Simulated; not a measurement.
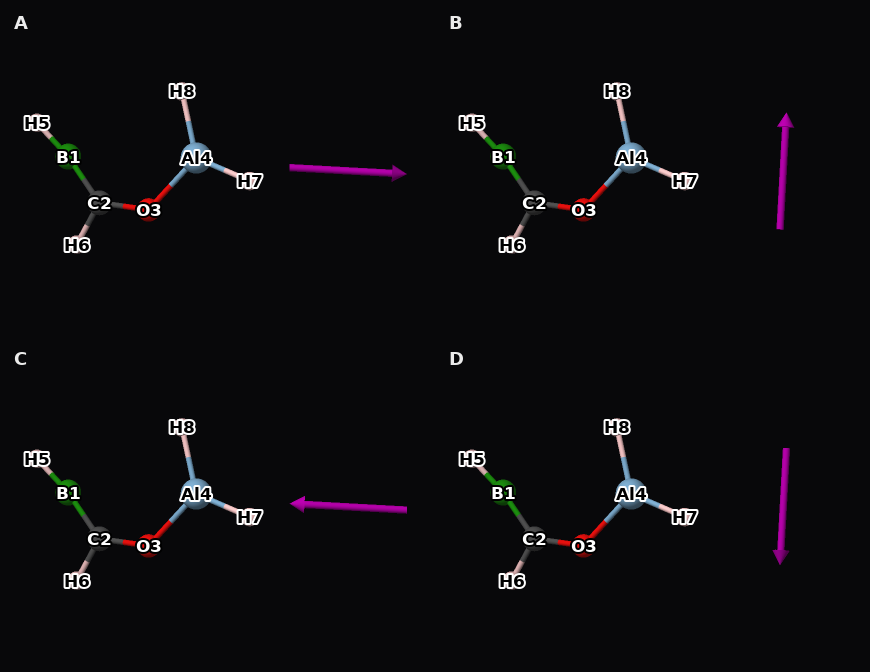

The same molecule four times, each with an arrow. The computed structure is the end point of a PBE0-D4/def2-TZVP optimisation. No frequency run is at hand to confirm it as a minimum. Method: RKS PBE0-D4/def2-TZVP.

> Which arrow points along the dipole moment, from the negative to the positive end?

B. The dipole moment is 0.78 D; it points from the side of H6 to the side of H8 (the outermost atoms at the two ends).

The PBE0-D4/def2-TZVP run behind this (8 atoms in its input) took 47 s (wall time) on 2 threads of Arm Neoverse V2. The host was shared with other jobs. The program was a development build.
